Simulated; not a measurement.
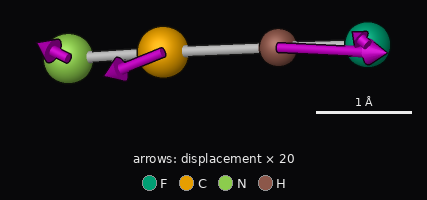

A relaxation of CHFN (charge −1). The starting structure is drawn; purple arrows show the displacements, 20 times their true length. The two geometries are superimposed by the best rigid fit.

Style: ball-and-stick. Shown at a tilt.

Theory: RKS PBE0-D4/def2-TZVPD.

The input:
```yaml
crystal:
  periodic: [false, false, false]
  atoms:
    - {symbol: F, position_ang: [0.230565, -1.065355, -1.490160]}
    - {symbol: C, position_ang: [-0.079371, 0.402420, 0.568694]}
    - {symbol: N, position_ang: [-0.249730, 1.090945, 1.510981]}
    - {symbol: H, position_ang: [0.098536, -0.428010, -0.589415]}
basis:
  gaussian: {orbitals: def2-TZVPD}
total_charge: -1
hamiltonian: {xc: pbe0, dispersion: d4}
relax: {f_tol: 0.005, max_steps: 200}
```

Command:
```bash
dft run in.yaml --threads 2 --pin off --events-out ev --progress --plain --max-ram 5222MiB
```

Atoms of which element are displaced furthest, and by how much?

Answer. Hydrogen: up to 0.068 Å, against 0.039 Å for carbon.

What did the optimiser do to the structure, and how much energy did it gain?

Answer. The energy falls by 0.048 eV in 6 geometry steps. Largest force component: 1.6 eV/Å at the start, 0.00063 eV/Å at the end. The atom that moves furthest after the best rigid fit is H4 (0.068 Å). By element the largest moves are H 0.068 Å, C 0.039 Å, N 0.023 Å, F 0.012 Å. Among the contacts that change: C2–H4 1.436 → 1.541 Å, F1–H4 1.111 → 1.034 Å, C2–N3 1.179 → 1.162 Å.

Cost: the PBE0-D4/def2-TZVPD relaxation behind this (4 atoms in its input) took 9.5 s of wall time on 2 threads of Intel Xeon Platinum 8259CL. The host was shared with other jobs. The program was a development build.
